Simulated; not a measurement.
Ligand exchange: C3H10Ge + C3H5Cl → C2H7ClGe + C4H8

Gas-phase species: C3H10Ge `C[CH2][GeH2][CH3]`, singlet; C3H5Cl `C/C=C/Cl`, singlet; C2H7ClGe `C[CH2][GeH2][Cl]`, singlet; C4H8 (trans-2-butene) `C/C=C/C`, singlet. The partners trade CH3 for Cl: Ge–CH3 and C–Cl bonds give way to Ge–Cl and C–CH3.

Shapes, held fixed at every level: PBE0-D4/def2-TZVP. Flexible molecules stand in one conformer, not always the lowest. Programs: an electronic-structure code. The zero-point and thermal change to 298 K, harmonic and unscaled (PBE0-D4/def2-TZVP), is +4.5 kJ/mol.

```json
{"level": "SPW92/def2-TZVPP", "kind": "LDA", "ΔH(298 K) (kJ/mol)": "-104.6", "less CCSD(T)/def2-TZVPP": "+5.3"}
{"level": "PBE-D4/def2-TZVPP", "kind": "GGA", "ΔH(298 K) (kJ/mol)": "-105.8", "less CCSD(T)/def2-TZVPP": "+4.1"}
{"level": "PBE0-D4/def2-TZVPP", "kind": "global hybrid", "ΔH(298 K) (kJ/mol)": "-112.4", "less CCSD(T)/def2-TZVPP": "-2.5"}
{"level": "wB97X-V/def2-TZVPP", "kind": "range-separated hybrid", "ΔH(298 K) (kJ/mol)": "-114.0", "less CCSD(T)/def2-TZVPP": "-4.1"}
{"level": "B2PLYP/def2-TZVPP", "kind": "double hybrid", "ΔH(298 K) (kJ/mol)": "-113.7", "less CCSD(T)/def2-TZVPP": "-3.8"}
{"level": "MP2/def2-TZVPP", "kind": "perturbation theory", "ΔH(298 K) (kJ/mol)": "-111.0", "less CCSD(T)/def2-TZVPP": "-1.1"}
{"level": "CCSD/def2-SVP", "kind": "coupled cluster or CI", "ΔH(298 K) (kJ/mol)": "-123.8", "less CCSD(T)/def2-TZVPP": "-13.9"}
{"level": "CCSD(T)/def2-TZVPP", "kind": "coupled cluster or CI", "ΔH(298 K) (kJ/mol)": "-109.9", "less CCSD(T)/def2-TZVPP": "0.0"}
```

The highest level, CCSD(T)/def2-TZVPP, gives ΔH(298 K) = -109.9 kJ/mol; the levels span -123.8 to -104.6. The column of differences is taken from that level and isn't an error. No measured value is set beside it here. Relativity is left out for Ge. Outer-core shells of Ge are correlated, in sets that cover them unevenly.

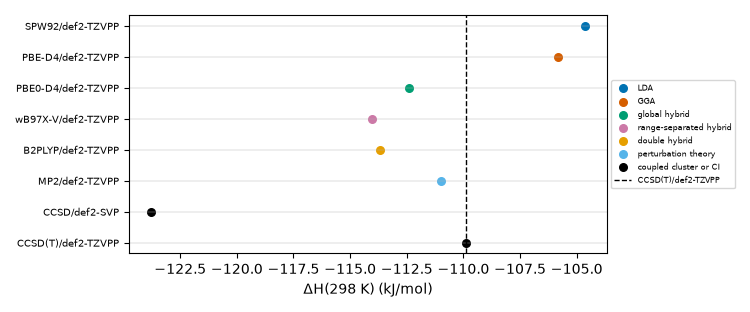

The values of the table, level by level.

Run times: 32 timed runs behind this (inputs of 9 to 14 atoms) took 0.85 s to 2.5 min of wall time each (median 4 s), on 4 threads of Arm Neoverse V1 or Intel Xeon Platinum 8488C (where recorded). Among them: PBE-D4/def2-TZVPP single point (4 runs), 1.8 to 2.2 s each; CCSD(T)/def2-SVP single point (4 runs), 2.2 to 6 s each; wB97X-V/def2-TZVPP single point (4 runs), 4.9 to 7.5 s each; PBE0-D4/def2-TZVP vibrational analysis (4 runs), 46 s to 2.5 min each. Each time covers all that its run computed. Some hosts were shared with other jobs. The program was a development build.
